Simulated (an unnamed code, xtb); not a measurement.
# Ligand exchange: SiH(CH3)(NH2)2 + B(CH3)(NH2)2 → Si(CH3)(NH2)3 + BH(CH3)(NH2)

Gas-phase species: SiH(CH3)(NH2)2, singlet; B(CH3)(NH2)2, singlet; Si(CH3)(NH2)3, singlet; BH(CH3)(NH2), singlet. The partners trade H for NH2: Si–H and B–NH2 bonds give way to Si–NH2 and B–H.

Shapes, held fixed at every level: PBE0-D4/def2-TZVP. Flexible molecules stand in one conformer, not always the lowest. Programs: unnamed code, xtb 6.7.1. The zero-point and thermal change to 298 K, harmonic and unscaled (PBE0-D4/def2-TZVP), is +1.1 kJ/mol.

| level | kind | ΔH(298 K) (kJ/mol) | less CCSD(T)/CBS estimate |
| --- | --- | --- | --- |
| GFN1-xTB | semi-empirical | +82.4 | +66.8 |
| HF/def2-SVP | Hartree–Fock | +33.7 | +18.1 |
| B3LYP-D4/def2-TZVPP | global hybrid | +17.7 | +2.1 |
| r2SCAN0-D4/def2-TZVPP | global hybrid | +18.2 | +2.6 |
| wB97M-V/def2-TZVPP | range-separated hybrid | +16.2 | +0.6 |
| wB97X-V/def2-TZVPP | range-separated hybrid | +17.6 | +2.0 |
| MP2/def2-TZVPP | perturbation theory | +15.1 | -0.5 |
| CCSD/def2-SVP | coupled cluster or CI | +31.8 | +16.2 |
| CCSD(T)/CBS estimate | coupled cluster or CI | +15.6 | 0.0 |

The highest level, CCSD(T)/CBS estimate, gives ΔH(298 K) = +15.6 kJ/mol; the levels span +15.1 to +82.4. GFN1-xTB strays far from the other rows. The column of differences is taken from that level and isn't an error. No measured value is set beside it here. The CBS estimate extrapolates MP2 from def2-TZVPP and def2-QZVPP and adds CCSD(T) − MP2 in the triple-zeta set, cores frozen.

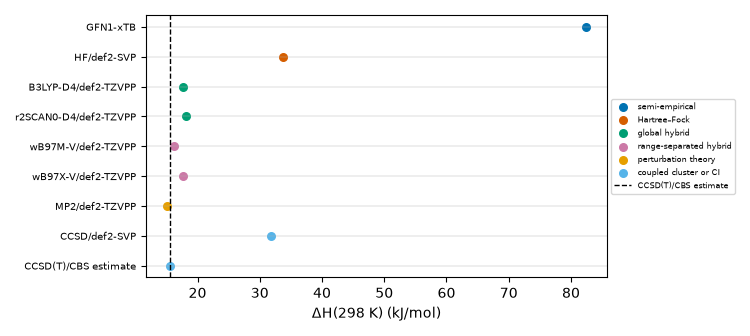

The values of the table, level by level.

Timing: PBE0-D4/def2-TZVP vibrational analysis in the unnamed code (4 runs, 9 to 14 atoms), 65 s to 2.9 min each on 2 to 4 threads. Some hosts were shared, and the unnamed code was a development build.
